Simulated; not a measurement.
# PtSe2F (slab): what the fields show

```yaml
crystal:
  lattice:
    - [3.70629, 0.00000, 0.00000]
    - [-1.85314, 3.20974, 0.00000]
    - [0.00000, 0.00000, 18.14993]
  atoms:
    - { symbol: Pt, position: [0.00000, 0.00000, 0.29339] }
    - { symbol: Se, position: [0.33333, 0.66667, 0.36639] }
    - { symbol: Se, position: [0.66667, 0.33333, 0.22039] }
    - { symbol: F, position: [0.83333, 0.00000, 0.44153] }
```

A point of a scan over the structure, not its minimum; not relaxed (largest force 1.2 eV/Å); PAW files of the earlier set (soft_1); the program warned that a starting moment wasn't kept; spin-polarised, but the moments vanished.

Method: DFT PBE+D3(BJ), scalar-relativistic, plane waves, PAW.

Core electrons are frozen (PAW), and the valence fields are smoothed inside the atomic spheres.

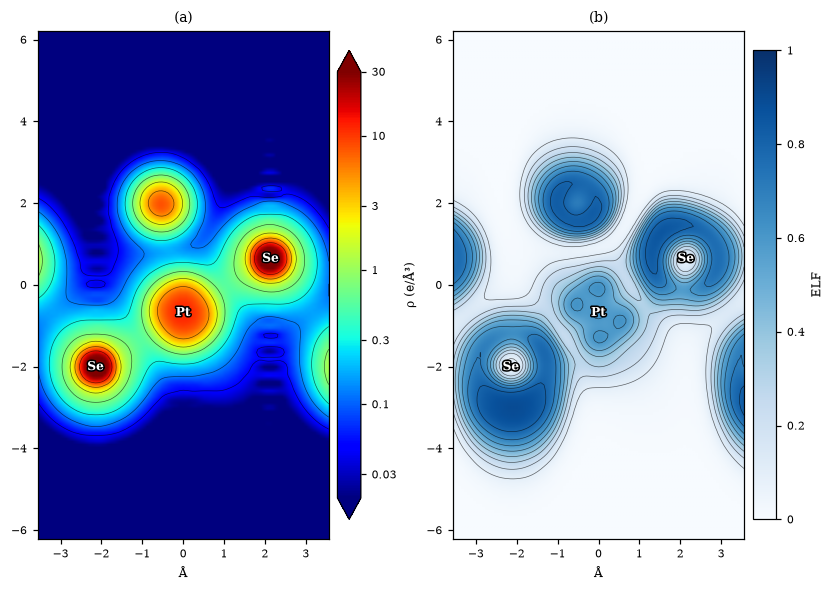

Figure 1. (a) valence charge density (pseudo); (b) ELF on the (110) plane of the calculation cell, a cut from vacuum to vacuum.

### What does the map show?

Atoms in the plane: Pt and Se.
Atoms just off the plane (F, 0.3 Å away) can leave unmarked features too.
Pt–Se (2.52 Å): ρ at the midpoint is about 0.56 e/Å³; the ELF is about 0.45 at the midpoint.
The density dies away to nearly zero in the vacuum.
The ELF also peaks beside F, away from the bonds: lone-pair regions.
The features right at Pt lie inside the PAW spheres, where the map follows smoothed inner orbitals and isn't to be read closely.

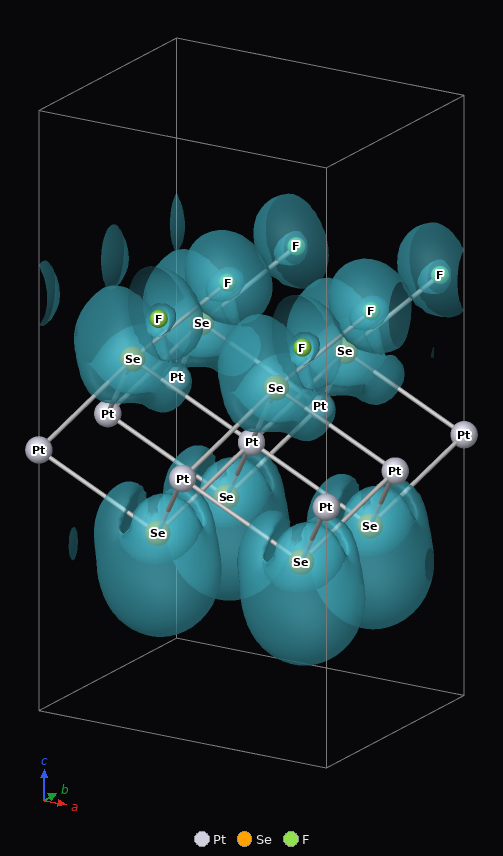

Figure 2. Isosurface of the electron localisation function at 0.7 (cyan), seen slightly off an axis. Core shells and regions of very low density are left out. Sticks mark near contacts.

### Describe the localisation domains.

At this value the surface marks out one lobe on Se, pointing away from the bonds (lone pairs), one region wrapped around F (its valence shell) and one region wrapped around Se (its valence shell), counted in one cell of 4 atoms. Counts are for one cell; the picture repeats the cell along the surface. Profiles from the grid: Se–F (2.13 Å): the ELF is about 0.35 at the midpoint.

### Does the calculation give a band gap?

It is gapless in this calculation (a metal or semimetal).

A run of the PBE+D3(BJ) relaxation behind this (4 atoms in its input) took 4.6 min on one thread of Intel Xeon Platinum 8488C (Sapphire Rapids), with a peak memory of 0.81 GiB. Command: `dft run input.yaml --threads 1 --pin off --max-ram 3072MiB --backend cpu --events-out ev --progress --plain --runs-dir out`. The host was shared, and the program was a development build.
